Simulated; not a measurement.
```sh
dft run in.yaml --threads 2 --pin off --events-out ev --progress --plain --max-ram 22528MiB --backend cuda --devices 0, --max-vram 18GiB
```

```yaml
crystal:
  periodic: [false, false, false]
  atoms:
    - {symbol: C, position_ang: [0.073291, 1.453531, 0.415466]}
    - {symbol: N, position_ang: [-0.024586, 0.036854, 0.046423]}
    - {symbol: Si, position_ang: [-1.346782, -0.454384, -0.925224]}
    - {symbol: Cl, position_ang: [-1.156733, 0.195110, -2.873857]}
    - {symbol: Si, position_ang: [1.260083, -0.998524, 0.517410]}
    - {symbol: Cl, position_ang: [1.287577, -1.235513, 2.563951]}
    - {symbol: H, position_ang: [0.442767, 1.561203, 1.438460]}
    - {symbol: H, position_ang: [-0.910423, 1.928090, 0.375017]}
    - {symbol: H, position_ang: [0.740722, 2.000612, -0.256418]}
    - {symbol: H, position_ang: [-1.400631, -1.930144, -0.947808]}
    - {symbol: H, position_ang: [-2.590853, 0.169314, -0.421414]}
    - {symbol: H, position_ang: [2.572531, -0.405186, 0.174973]}
    - {symbol: H, position_ang: [1.053039, -2.320964, -0.106957]}
basis:
  gaussian: {orbitals: def2-TZVPP}
hamiltonian: {xc: pbe, dispersion: d4}
output: {forces: true, orbitals: {seedname: orbitals}}
```

Describe the molecule in this file.

The molecule is CH₇Cl₂NSi₂. As SMILES it reads `CN([SiH2]Cl)[SiH2]Cl`. It has no ring. Among its groups: Si–H bond, Si–N bond. Coordination: 1 C tetrahedral; 1 N trigonal planar; 2 Si tetrahedral.

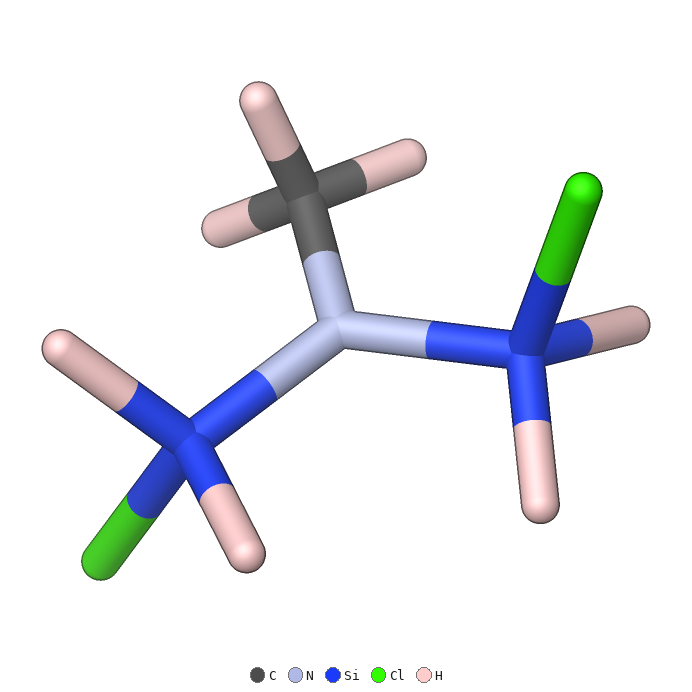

Run time: the PBE-D4/def2-TZVPP single point behind this (13 atoms in its input) took 3.3 s on one NVIDIA H100 GPU, with 2 threads of AMD EPYC 7R13. The host and GPU were shared with other jobs. The program was a development build.
